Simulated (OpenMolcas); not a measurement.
**Run report: SiS (charge +1), single-point calculation (part 1 of 2)**

System: SiS (silylene, thioxo-), charge +1, multiplicity 2.
Method: HF/STO-3G, ROHF (OpenMolcas 26.06).

The geometry is that of the parent species in another charge or spin state.

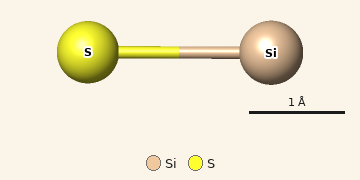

The structure as given in the input (ball-and-stick view, seen on its broad side).

### Input
```
&gateway
  baslib=$CurrDir
  coord=input.xyz
  basis=STO-3G
  group=NoSym

&seward

&scf
  uhf
  charge=1
  spin=2
  prorbitals=1 1

&rasscf
  fileorb=$Project.UnaOrb
  spin=2
  nactel=1 0 0
  inactive=14
  ras2=1
  outorbitals=Canonical
  orblisting=Nothing
```

### File input.xyz
```
2

Si     0.000000     0.000000     0.000000
S      0.000000     0.000000     1.929321
```

Machine: 1 thread of Arm Neoverse V1, 24 GiB of memory available, shared host.

Command:
```bash
export MOLCAS_MEM=1860
pymolcas step1.inp > step1.log
```

### Output
```
--- Start Module: gateway ---

                                              &GATEWAY

                       available to each process: 1.9 GB of memory, 1 thread

 Basis Set     1 Label: SI.STO-3G
 Basis set is read from library:.
 basistype.tbl is not found

 Basis Set     2 Label: S.STO-3G
 Basis set is read from library:.
 basistype.tbl is not found

++    Symmetry information:
      ---------------------

                    Character Table for C1

                             E
                    a        1  x, y, xy, Rz, z, xz, Ry, yz, Rx, I
--

++    Basis set information:
      ----------------------

      Basis set label: SI.STO-3G.........

      Electronic valence basis set:
      ------------------
      Associated Effective Charge  14.000000 au
      Associated Actual Charge     14.000000 au
      Nuclear Model: Point charge

      Shell  nPrim  nBasis  Cartesian Spherical Contaminant
         s       9       3        X
         p       6       2        X

      Basis set label: S.STO-3G.........

      Electronic valence basis set:
      ------------------
      Associated Effective Charge  16.000000 au
      Associated Actual Charge     16.000000 au
      Nuclear Model: Point charge

      Shell  nPrim  nBasis  Cartesian Spherical Contaminant
         s       9       3        X
         p       6       2        X
--

++    Molecular structure info:
      -------------------------

                    ************************************************
                    **** Cartesian Coordinates / bohr, angstrom ****
                    ************************************************

     Center  Label                x              y              z                     x              y              z
        1      SI1              0.000000       0.000000       0.000000              0.000000       0.000000       0.000000
        2      S2               0.000000       0.000000       3.645888              0.000000       0.000000       1.929321
--

            Nuclear Potential Energy             61.43907373 au

--- Stop Module: gateway /rc=_RC_ALL_IS_WELL_ ---

--- Start Module: seward ---

                                              &SEWARD

                       available to each process: 1.9 GB of memory, 1 thread

               SEWARD will generate:
                  Multipole Moment integrals up to order  2
                  Kinetic Energy integrals
                  Nuclear Attraction integrals (point charge)
                  One-Electron Hamiltonian integrals
                  Velocity integrals
                  Orbital angular momentum around (  0.0000   0.0000   1.9444 )
                  Velocity quadrupole around (  0.0000   0.0000   1.9444 )
                  Two-Electron Repulsion integrals

                   Integrals are discarded if absolute value <: 1.00E-14
                   Integral cutoff threshold is set to       <: 1.00E-16

            Nuclear Potential Energy             61.43907373 au

      Basis set specifications :
      Symmetry species         a
      Basis functions           18

--- Stop Module: seward /rc=_RC_ALL_IS_WELL_ ---

--- Start Module: scf ---

                                                &SCF

                       available to each process: 1.9 GB of memory, 1 thread

++    Input section:
      --------------

      Header of the integral files:

      Cartesian coordinates in angstrom:
      -----------------------------------------------------
      No.  Label        X            Y            Z
      -----------------------------------------------------
       1   SI1        0.00000000   0.00000000   0.00000000
       2   S2         0.00000000   0.00000000   1.92932100
      -----------------------------------------------------
      Nuclear repulsion energy =   61.43907373
--

++    Orbital specifications:
      -----------------------

      Symmetry species               1
                                     a
      Frozen orbitals                0
      Start temperature = 0.500
      End temperature   = 0.010
      Temperature Factor= 0.460
      Deleted orbitals               0
      Total number of orbitals      18
      Number of basis functions     18
--

      Molecular charge                           1.000

++    Optimization specifications:
      ----------------------------

      SCF Algorithm: Conventional USCF
      D(i)-D(i-1) density differences are used
      Number of density matrices in core                 5
      Maximum number of NDDO SCF iterations            400
      Maximum number of HF SCF iterations              400
      Threshold for SCF energy change             1.00E-09
      Threshold for density matrix                1.00E-04
      Threshold for Fock matrix                   1.50E-04
      Threshold for linear dependence             1.00E-09
      Threshold at which DIIS is turned on        1.50E-01
      Maximum depth in the DIIS procedure                5
      Maximum depth in the BFGS Hessian update          30
      Threshold at which QNR/C2DIIS is turned on  7.50E-02
      Threshold for Norm(delta) (QNR/C2DIIS)      1.00E-03
      All orbitals punched on: UHFORB
--

      Input vectors read from INPORB
      Orbital file label: *Guess orbitals

++ Convergence information
                               UHF SCF        iterations: Energy and convergence statistics

Iter     Tot. SCF        One-elec.       Two-elec.     Energy      Max Dij or  Max Fij      DNorm      TNorm      AccCon     Time
         Energy          Energy          Energy        Change      Delta Norm                                                in Sec.
   1  -676.587059216 -1057.330081102   319.303948159   0.00E+00    6.13E-02*   4.77E-01*    8.59E+00   9.49E+01   None         0.
   2  -677.588520830 -1059.486349174   320.458754618  -1.00E+00*   3.39E-01*   1.61E-01*    2.45E+00   9.52E+01   EDIIS        0.
   3  -677.920140569 -1057.057512674   317.698298377  -3.32E-01*   2.86E-01*   1.58E-01*    2.23E+00   9.47E+01   EDIIS        0.
   4  -678.200750764 -1060.318366931   320.678542440  -2.81E-01*   6.04E-01*   1.89E-01*    2.07E+00   9.52E+01   EDIIS        0.
   5  -678.193891256 -1056.697282108   317.064317124   6.86E-03*   7.41E-02*   9.70E-02*    2.37E+00   9.46E+01   EDIIS        0.
   6  -678.501774386 -1058.933406764   318.992558651  -3.08E-01*   1.75E-01*   4.70E-02*    1.03E+00   9.50E+01   EDIIS        0.
   7  -678.506548402 -1058.249951432   318.304329304  -4.77E-03*   8.58E-02*   3.97E-02*    5.91E-01   9.49E+01   EDIIS        0.

       Fermi aufbau procedure completed!
      nOcc(alpha)=   15
      nOcc(beta) =   14

   8  -678.514119200 -1058.699060656   318.745867729  -7.57E-03*   4.69E-02*   1.54E-02*    2.71E-01   9.49E+01   c2DIIS       0.
   9  -678.515977259 -1058.555936250   318.600885263  -1.86E-03*   4.19E-02*   6.93E-03*    1.20E-01   9.49E+01   QNRc2DIIS    0.
  10  -678.516343337 -1058.573145418   318.617728355  -3.66E-04*   1.13E-01*   7.01E-03*    7.22E-02   9.49E+01   QNRc2DIIS    0.
  11  -678.516702679 -1058.542045693   318.586269287  -3.59E-04*   1.50E-02*   4.61E-03*    2.01E-01   9.49E+01   QNRc2DIIS    0.
  12  -678.516764334 -1058.560690541   318.604852480  -6.17E-05*   1.20E-02*   1.46E-03*    3.51E-02   9.49E+01   QNRc2DIIS    0.
  13  -678.516777141 -1058.555121054   318.599270186  -1.28E-05*   1.03E-03*   1.70E-04*    2.59E-02   9.49E+01   QNRc2DIIS    0.
  14  -678.516777361 -1058.554601322   318.598750234  -2.20E-07*   3.57E-03*   1.08E-04     1.76E-03   9.49E+01   QNRc2DIIS    0.
  15  -678.516777910 -1058.553665421   318.597813785  -5.49E-07*   3.94E-03*   1.11E-04     5.63E-03   9.49E+01   QNRc2DIIS    0.
  16  -678.516778315 -1058.553075275   318.597223233  -4.05E-07*   6.48E-03*   2.22E-04*    5.98E-03   9.49E+01   QNRc2DIIS    0.
  17  -678.516778589 -1058.552097061   318.596244744  -2.74E-07*   2.90E-03*   3.99E-04*    9.82E-03   9.49E+01   QNRc2DIIS    0.
  18  -678.516779024 -1058.552007123   318.596154373  -4.34E-07*   2.99E-01*   4.03E-04*    4.26E-03   9.49E+01   QNRc2DIIS    0.
  19  -678.516680713 -1058.521495360   318.565740920   9.83E-05*   2.59E-01*   1.81E-03*    4.37E-01   9.49E+01   QNRc2DIIS    0.
  20  -678.516786120 -1058.552780650   318.596920803  -1.05E-04*   2.56E-02*   1.51E-04*    3.80E-01   9.49E+01   QNRc2DIIS    0.
  21  -678.516789139 -1058.551291440   318.595428574  -3.02E-06*   3.06E-02*   1.11E-04     3.74E-02   9.49E+01   QNRc2DIIS    0.
  22  -678.516791121 -1058.549082783   318.593217935  -1.98E-06*   4.23E-02*   1.80E-05     4.49E-02   9.49E+01   QNRc2DIIS    0.
  23  -678.516789370 -1058.545294924   318.589431827   1.75E-06*   8.55E-03*   1.62E-04*    6.21E-02   9.49E+01   QNRc2DIIS    0.
  24  -678.516790252 -1058.546151374   318.590287395  -8.82E-07*   1.25E-02*   1.15E-04     1.25E-02   9.49E+01   QNRc2DIIS    0.
  25  -678.516791028 -1058.547358205   318.591493450  -7.75E-07*   8.85E-03*   4.86E-05     1.83E-02   9.49E+01   QNRc2DIIS    0.
  26  -678.516791236 -1058.548133367   318.592268404  -2.08E-07*   2.91E-03*   1.16E-05     1.30E-02   9.49E+01   QNRc2DIIS    0.
  27  -678.516791249 -1058.548379691   318.592514715  -1.33E-08*   3.77E-05    1.31E-07     4.26E-03   9.49E+01   QNRc2DIIS    0.
  28  -678.516791249 -1058.548383224   318.592518248   0.00E+00    1.41E-05    8.65E-08     5.53E-05   9.49E+01   QNRc2DIIS    0.

       Convergence after  28 Iterations
--

 *****************************************************************************************************************************
 *                                             SCF/KS-DFT Program, Final results                                             *
 *                                                       Final Results                                                       *
 *****************************************************************************************************************************

::    Total SCF energy                               -678.5167912494
      One-electron energy                           -1058.5483832242
      Two-electron energy                             318.5925182479
      Nuclear repulsion energy                         61.4390737269
      Kinetic energy (interpolated)                   669.3694158931
      Virial theorem                                    1.0136656608
      Total spin, S(S+1)                                0.7779868922
      Total spin, S                                     0.5138968844
      Max non-diagonal density matrix element           0.0000061058
      Max non-diagonal Fock matrix element              0.0000016142

      All orbitals with orbital energies smaller than  E(LUMO)+0.5 are printed

++    Molecular orbitals:
      -------------------

      Title: UHF orbitals (alpha)

      Molecular orbitals for symmetry species 1: a

          Orbital            1         2         3         4         5         6         7         8         9        10
          Energy          -91.0360  -68.3360   -8.9411   -6.5853   -6.5669   -6.5669   -6.3254   -4.3536   -4.3384   -4.3384
          Occ. No.          1.0000    1.0000    1.0000    1.0000    1.0000    1.0000    1.0000    1.0000    1.0000    1.0000

          Orbital           11        12        13        14        15        16        17        18
          Energy           -1.1747   -0.8138   -0.6282   -0.5683   -0.5683   -0.0968   -0.0968    0.2045
          Occ. No.          1.0000    1.0000    1.0000    1.0000    1.0000    0.0000    0.0000    0.0000

--

      All orbitals with orbital energies smaller than  E(LUMO)+0.5 are printed

++    Molecular orbitals:
      -------------------

      Title: UHF orbitals (beta)

      Molecular orbitals for symmetry species 1: a

          Orbital            1         2         3         4         5         6         7         8         9        10
          Energy          -91.0309  -68.3327   -8.9342   -6.5625   -6.5625   -6.5571   -6.3200   -4.3378   -4.3378   -4.3296
          Occ. No.          1.0000    1.0000    1.0000    1.0000    1.0000    1.0000    1.0000    1.0000    1.0000    1.0000

          Orbital           11        12        13        14        15        16        17
          Energy           -1.1221   -0.7050   -0.5450   -0.5450   -0.2148   -0.0835   -0.0835
          Occ. No.          1.0000    1.0000    1.0000    1.0000    0.0000    0.0000    0.0000

--

++    Molecular charges:
      ------------------

      Mulliken charges per centre and basis function type
      ---------------------------------------------------
```

The OpenMolcas run behind this (2 atoms in its input) took 2.8 s of wall time on one thread of Arm Neoverse V1. The machine was shared, so the time is rough.
